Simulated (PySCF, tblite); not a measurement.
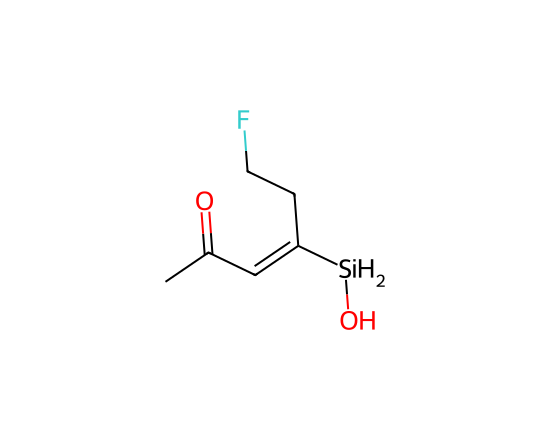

Skeletal drawing of a molecule.

**Give its SMILES.**

CC(=O)/C=C(\CCF)[SiH2]O

**What is the molecular formula?**

C6H11FO2Si.

**An optimisation with GFN2-xTB gave a structure of which point group?**

C1. Other conformers may differ.

More results for the same structure follow; atom numbers are the same in all pictures, views and colours differ. Computed geometry: GFN2-xTB optimisation. A GFN2-xTB frequency run at this geometry shows a minimum.

**Geometry**

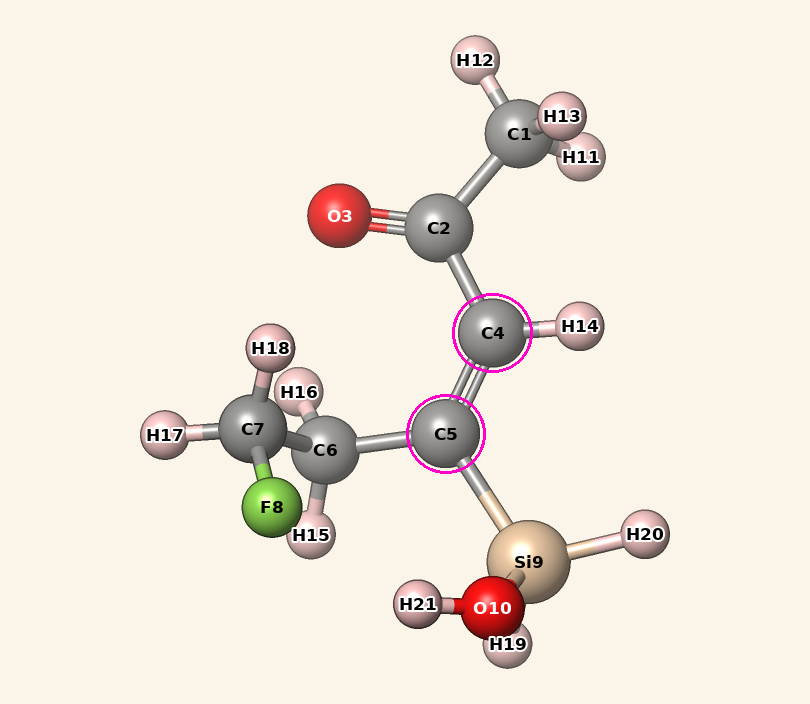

Distant atoms are faded towards the background colour. Circles mark the stereogenic atoms. A GFN2-xTB frequency run at this geometry shows a minimum.

**What are the Cahn–Ingold–Prelog descriptors?**

C4=C5: E.

**Electronic properties**

A GFN2-xTB frequency run at this geometry shows a minimum. Method: PBE0/pcSseg-1, gas phase (PySCF 2.14.0).

Computed properties:

- dipole moment: 1.69 D
- HOMO energy (Kohn–Sham orbital): −7.33 eV
- LUMO energy (Kohn–Sham orbital): −2.06 eV
- HOMO–LUMO gap: 5.27 eV

**Charges**

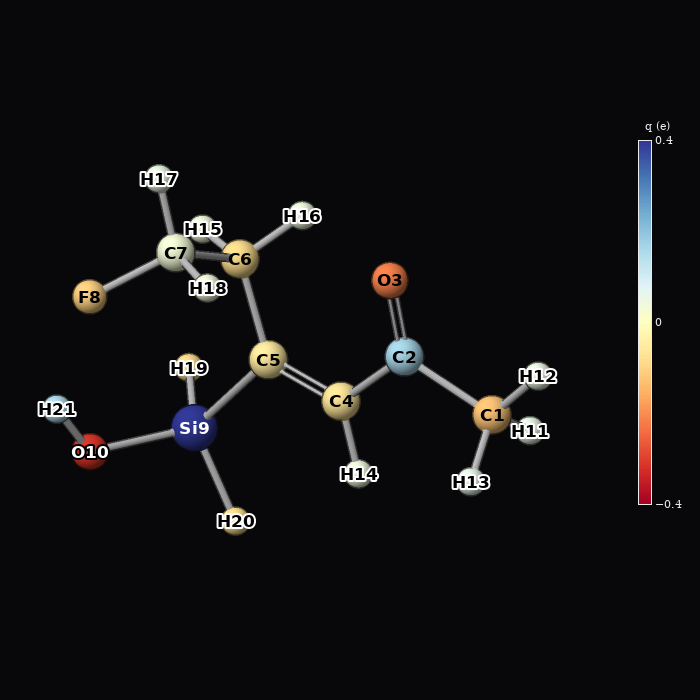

Atoms are coloured by their Hirshfeld charges. A GFN2-xTB frequency run at this geometry shows a minimum. Method: PBE0/pcSseg-1, gas phase (PySCF 2.14.0).

**Which atom carries the highest charge (most positive or least negative)?**

Si9 (0.39 e).

**And the lowest?**

O10 (−0.31 e).

List the Hirshfeld charges.

| atom | value (e) |
| --- | --- |
| C1 | −0.12 |
| C2 | 0.16 |
| O3 | −0.22 |
| C4 | −0.06 |
| C5 | −0.06 |
| C6 | −0.08 |
| C7 | 0.03 |
| F8 | −0.10 |
| Si9 | 0.39 |
| O10 | −0.31 |
| H11 | 0.05 |
| H12 | 0.05 |
| H13 | 0.06 |
| H14 | 0.04 |
| H15 | 0.04 |
| H16 | 0.04 |
| H17 | 0.05 |
| H18 | 0.04 |
| H19 | −0.09 |
| H20 | −0.08 |
| H21 | 0.15 |

**Quadrupole coupling**

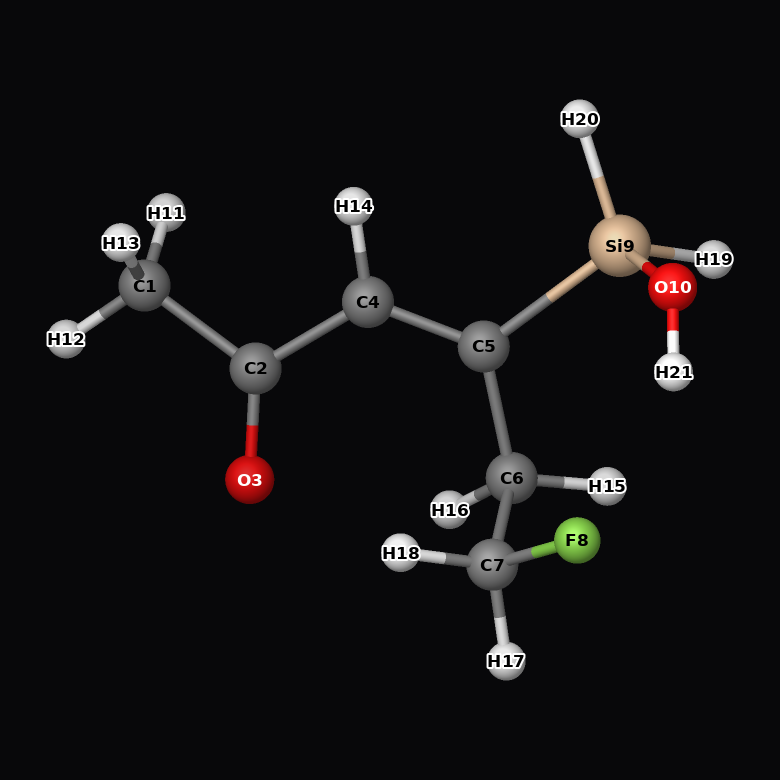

A GFN2-xTB frequency run at this geometry shows a minimum. Electric field gradients from the ground-state density, PBE0/pcSseg-1 (PySCF 2.14.0), non-relativistic apart from any core potentials.

Give the largest field-gradient component, the quadrupole coupling constant and the asymmetry for 17O at O3 (Q = −25.6 mb), 17O at O10 (Q = −25.6 mb).

```tsv
atom	V_zz (a.u.)	e²qQ/h (MHz)	η
O3	−2.015	12.12	0.40
O10	1.447	−8.70	0.51
```

The geometry is semi-empirical. Around Si such bond lengths and angles can be off by a tenth of an ångström or more and by several degrees, and values that hang on the shape move with them.

Wall times with 21 atoms in the input: PBE0/pcSseg-1 NMR shielding in PySCF, 49 s, on one thread of Arm Neoverse V1. Time covers all that its run computed. The hosts were shared, so the times are rough.
